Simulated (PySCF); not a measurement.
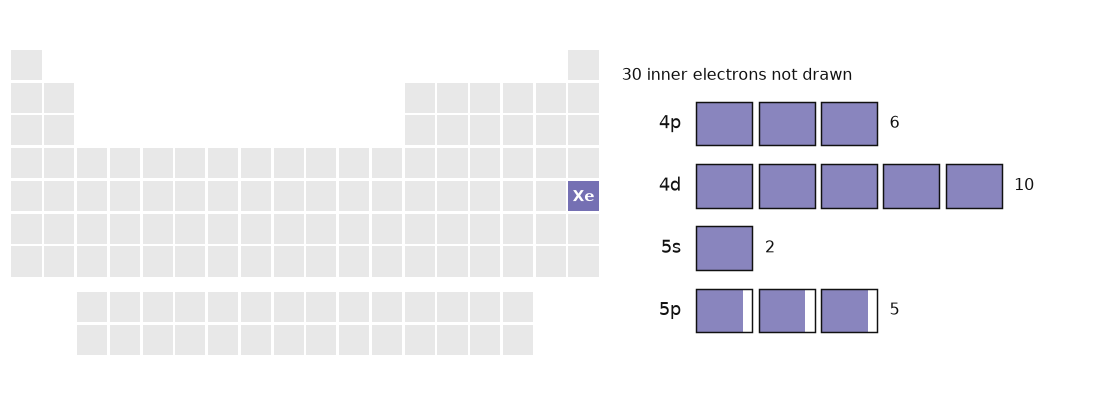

Left, the place of xenon in the periodic table; right, the outer shells of the nominal configuration: a box for each of the 2l + 1 orbitals, shaded by the share of the shell that is filled, with the electron count at the right.

Atomic calculation for Xe⁺

System: Xe⁺, configuration 1s2 2s2 2p6 3s2 3p6 3d10 4s2 4p6 4d10 5s2 5p5, multiplicity 2.
Method: unrestricted HF, STO-3G, non-relativistic, point nucleus (PySCF).

What the run reported:

- outcome: converged
- total energy: −7161.7601 hartree
- kinetic energy: 7159.5440 hartree
- −E/T (1 by the virial theorem at the basis-set limit): 1.0003
- ⟨S²⟩: 0.750
- ⟨L²⟩: 2.00
- SCF iterations: 1
- hardware: 1 thread of Arm Neoverse V1, 23 GiB of memory available, shared host

What is odd here:

This input holds a deliberate oddity: minimal basis. The program ran to the end. Its numbers are those of this setting; this run alone doesn't show how far the oddity moves them. Relativity is left out, which matters for an atom this heavy.

Input:
```python
from pyscf import gto, scf, dft, mp, cc
import basis_set_exchange as bse
mol = gto.M(atom="Xe 0 0 0", charge=1, spin=1, symmetry="D2h",
            basis=gto.basis.parse(bse.get_basis("STO-3G", elements=["Xe"], fmt="nwchem", header=False)))
mf = scf.UHF(mol)
mf.irrep_nelec = {'Ag': (9, 9), 'B1g': (2, 2), 'B2g': (2, 2), 'B3g': (2, 2), 'B1u': (4, 4), 'B2u': (4, 4), 'B3u': (4, 3)}
mf.kernel()
```

The script is an equivalent of what the driver set up; the driver started from orbitals of its own, so the log can be shorter than this script's would be, and it computed the properties (radii, ⟨L²⟩, response) afterwards. It held the occupations shell by shell, which the script's counts by irreducible representation don't always enforce.

The run was one of a batch that the task file lists, launched with:
```bash
OMP_NUM_THREADS=1 python <driver script> TASK.json OUT
```

The program's output (extracts):
```
damping factor = 0
level_shift factor = 0
DIIS = <class 'pyscf.scf.diis.CDIIS'>
diis_start_cycle = 1
diis_space = 10
diis_damp = 0
SCF conv_tol = 1e-09
SCF conv_tol_grad = None
number electrons alpha = 27  beta = 26
cycle= 1 E= -7161.76014156259  delta_E=    0  |g|= 1.88e-09  |ddm|= 6.37e-09
converged SCF energy = -7161.76014156259  <S^2> = 0.75  2S+1 = 2
```

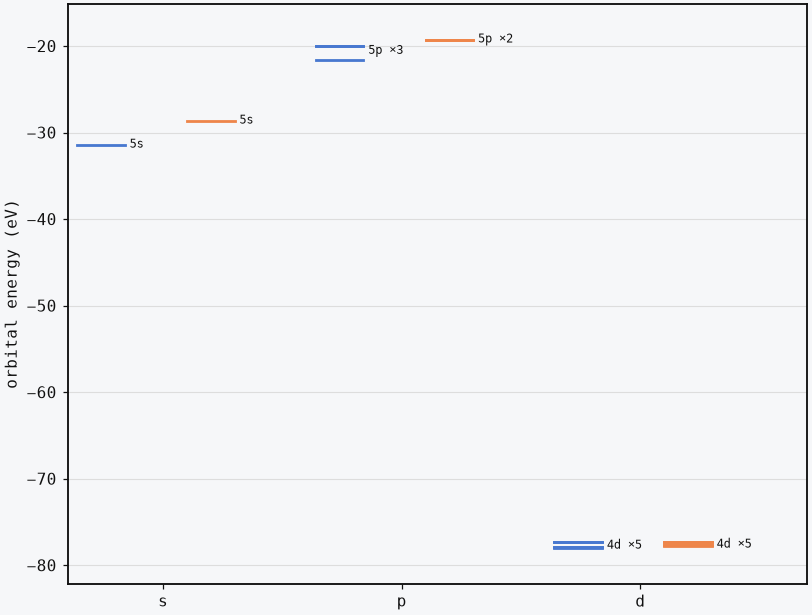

Orbital energies of the mean field, from the top down to −78.0 eV, by angular momentum, α spin at the left of each column and β at the right; ×n counts the orbitals under one label. The highest filled orbital is 5p β at −19.3 eV, the lowest empty one p β at −9.36 eV.

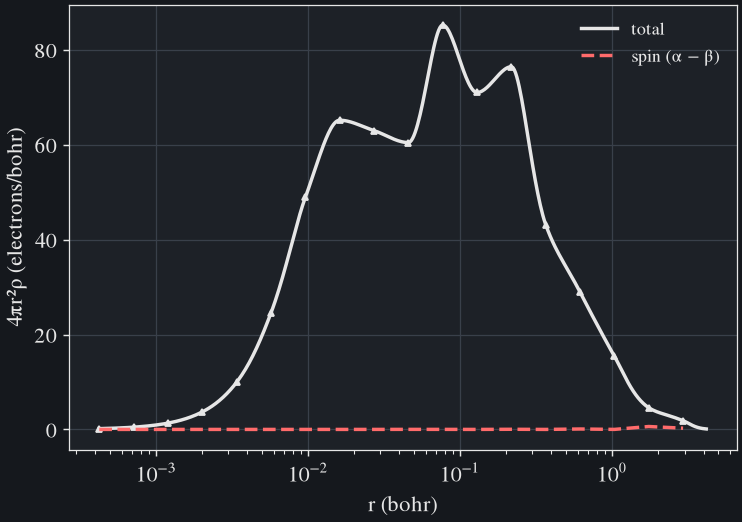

Spherically averaged radial density 4πr²ρ of the mean field and its spin part; markers are the stored points, which are sparse, and the line is a monotone interpolation between them. The largest stored value is 85.2 electrons/bohr at r = 0.077 bohr. Root-mean-square radii of the shells: 3s 0.338, 4d 0.840, 4s 0.841, 4p 0.851, 5s 2.29, 5p 2.29 bohr.

Cost: the PySCF run behind this took 0.05 s of wall time on one thread of Arm Neoverse V1. The machine was shared with other jobs. Work shared with other runs, such as the integrals, isn't counted.
